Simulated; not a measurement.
# Calculations on BNH₄ClF

## 1. Relaxation

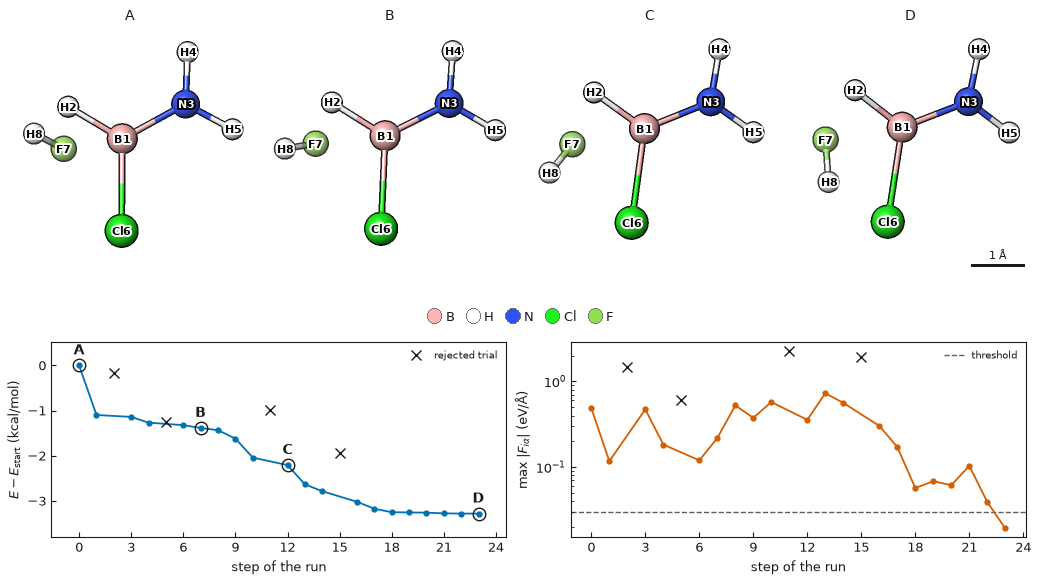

Frames of a relaxation of BNH$_{4}$ClF, marked on the history of the run. The picture is a ball-and-stick view, seen at a tilt.

The run was meant to prepare an end point of a later path (reaction) calculation, from a guessed geometry; whether the relaxed structure still is that end point isn't judged here.

Computed with an electronic-structure code, RKS B3LYP/6-31G*.

Input
```yaml
crystal:
  periodic: [false, false, false]
  atoms:
    - { symbol: B, position_ang: [0.041301, -0.155118, -0.148778] }
    - { symbol: H, position_ang: [-0.027325, -0.502957, 0.988363] }
    - { symbol: "N", position_ang: [1.259038, -0.129416, -0.811895] }
    - { symbol: H, position_ang: [2.136508, -0.279831, -0.33415] }
    - { symbol: H, position_ang: [1.354194, 0.14281, -1.781072] }
    - { symbol: Cl, position_ang: [-1.480882, 0.123126, -1.041188] }
    - { symbol: F, position_ang: [-0.000266, 1.97439, 1.215579] }
    - { symbol: H, position_ang: [-0.265367, 1.210896, 1.67854] }
basis:
  gaussian: { orbitals: "6-31G*" }
hamiltonian:
  xc: b3lyp
relax:
  f_tol: 0.03
  max_steps: 50
output:
  orbitals: {}
```

Run as
```bash
dft run input.yaml --threads 1 --pin off --max-ram 2048MiB --backend cpu --events-out ev --progress --plain --runs-dir out
```

### Describe the path.

The energy falls by 3.28 kcal/mol in 19 accepted moves (23 points after the start). Largest force component: 0.49 eV/Å at the start, 0.019 eV/Å at the end. The line search rejected the trial steps at points 2, 5, 11, 15 of the run, counted from 0. H8 moves most after the best rigid fit: 1.00 Å. By element the largest moves are H 1.00 Å, Cl 0.42 Å, F 0.40 Å, B 0.26 Å, N 0.09 Å. Near-neighbour distances that change, for instance: B1–Cl6 1.786 → 1.809 Å, F7–H8 0.931 → 0.939 Å, B1–H2 1.191 → 1.186 Å. Bond angles that change, for instance: H2–B1–N3 120.8° → 123.1°. The run took 36 s on 1 thread of AMD EPYC 9R45 96-Core Processor (Zen 5) (shared host), peak memory 0.18 GiB. From step 0 to 7: H8 moves most (0.36 Å), energy −1.38 kcal/mol. From step 7 to 12: H8 moves most (0.45 Å), energy −0.82 kcal/mol. From step 12 to 23: H8 moves most (0.40 Å), energy −1.07 kcal/mol.

```csv
step,"E − E(0), kcal/mol","largest force component, eV/Å",note
0,0.00,0.4865,
1,-1.10,0.1174,
2,-0.17,1.4825,rejected
3,-1.14,0.4725,
4,-1.27,0.1835,
5,-1.25,0.5990,rejected
6,-1.32,0.1200,
7,-1.38,0.2186,
8,-1.43,0.5258,
9,-1.62,0.3756,
10,-2.04,0.5743,
11,-0.98,2.2839,rejected
12,-2.21,0.3565,
13,-2.63,0.7271,
14,-2.79,0.5617,
15,-1.94,1.9359,rejected
16,-3.02,0.3033,
17,-3.17,0.1720,
18,-3.25,0.0572,
19,-3.26,0.0686,
20,-3.26,0.0616,
21,-3.28,0.1036,
22,-3.28,0.0393,
23,-3.28,0.0193,
```

## 2. Relaxation

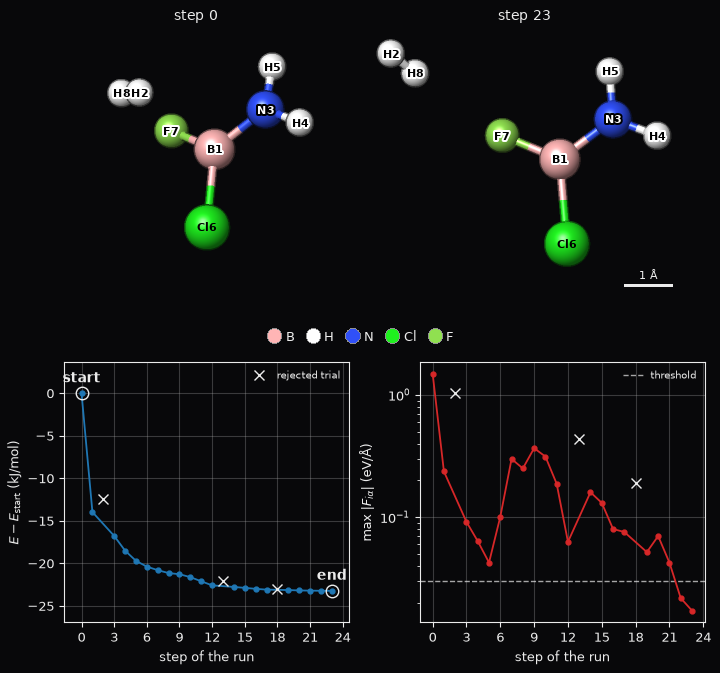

First and last geometry of a relaxation of BNH4ClF, with the history of the run. Style: ball-and-stick. Shown face on.

The run was meant to prepare an end point of a later path (reaction) calculation, from a guessed geometry; whether the relaxed structure still is that end point isn't judged here.

These are results of RKS B3LYP/6-31G* in the program, not measurements.

Input
```yaml
crystal:
  periodic: [false, false, false]
  atoms:
    - { symbol: B, position_ang: [-0.039527, 0.538649, -0.496812] }
    - { symbol: H, position_ang: [0.131029, -0.004288, 1.837946] }
    - { symbol: "N", position_ang: [1.241916, 0.074877, -0.781838] }
    - { symbol: H, position_ang: [1.415507, -0.809898, -1.232403] }
    - { symbol: H, position_ang: [2.059884, 0.641636, -0.614126] }
    - { symbol: Cl, position_ang: [-1.475469, -0.447092, -0.910737] }
    - { symbol: F, position_ang: [-0.220963, 1.729558, 0.062362] }
    - { symbol: H, position_ang: [-0.095177, 0.660458, 1.901006] }
basis:
  gaussian: { orbitals: "6-31G*" }
hamiltonian:
  xc: b3lyp
relax:
  f_tol: 0.03
  max_steps: 50
```

Command:
```bash
dft run input.yaml --threads 1 --pin off --max-ram 2048MiB --backend cpu --events-out ev --progress --plain --runs-dir out
```

**Read the history and describe the run.**

It converged. Over 20 accepted moves (23 points after the start) the energy falls by 23.2 kJ/mol. Largest force component: 1.5 eV/Å at the start, 0.017 eV/Å at the end. The line search rejected the trial steps at points 2, 13, 18 of the run, counted from 0. The largest move after the best rigid fit is that of H2, 1.79 Å. By element the largest moves are H 1.79 Å, Cl 0.85 Å, F 0.70 Å, N 0.47 Å, B 0.43 Å. Among the contacts that change: H2–H8 0.705 → 0.743 Å, B1–F7 1.328 → 1.335 Å, B1–Cl6 1.790 → 1.783 Å. Cost: 38 s on 1 thread of AMD EPYC 9R45 96-Core Processor (Zen 5) (shared host), peak memory 0.18 GiB.

## 3. Path

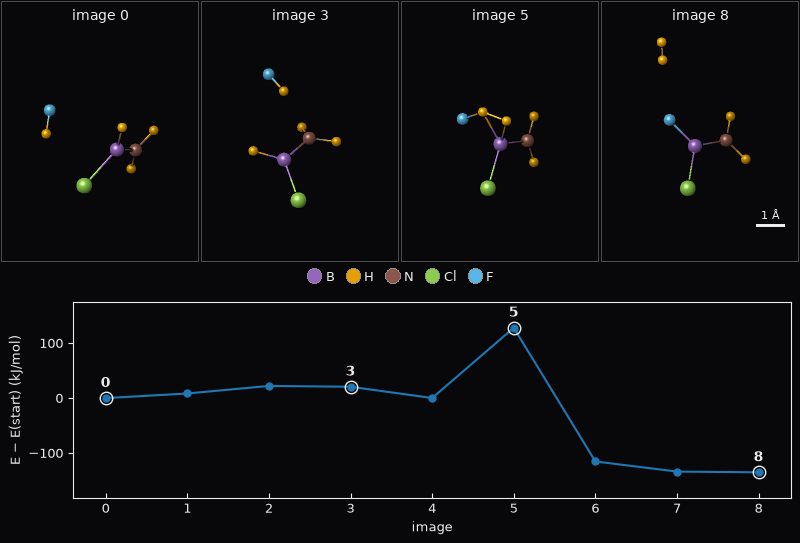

A nudged-elastic-band calculation for BNH$_{4}$ClF, made up at the start of BNH₃Cl and HF. Images are numbered from 0 (start) to 8 (end). The picture is a ball-and-stick view, seen at a tilt.

The calculation used RKS B3LYP/6-31G*. Set-up: 7 movable images; climbing image; force threshold 0.05 eV/Å; iteration limit 60; starting path through a guess of the saddle point.

**What happens along the path, and what is the barrier?**

Forward barrier 127.9 kJ/mol, backward barrier 263.0 kJ/mol, with image 5 at the top; the reaction energy is −135.0 kJ/mol. The profile has 2 maxima (images 2, 5) with a dip at image 4 (+0.1 kJ/mol), so the process runs in steps. The path has more than one stage, and so few images may leave a stage unresolved. Breaking: B–H (1.19 → 4.33 Å), F–H (0.94 → 2.52 Å). Forming: B–F (2.89 → 1.34 Å), H–H (2.97 → 0.74 Å). The band converged in 36 iterations. The largest component of the band force went from 70 to 0.049 eV/Å. The climbing image converged on the top of the path. Its vibrational analysis gives one imaginary mode (1229i cm⁻¹), as a transition state must have.

Limits of the set-up: the start holds two separate molecules, 2.4 Å apart at their closest, whose relative position is a soft coordinate and is computed without a dispersion correction.

The run took 6.1 min on 1 thread of AMD EPYC 9R45 96-Core Processor (Zen 5), with other jobs on the host, peak memory 0.16 GiB.
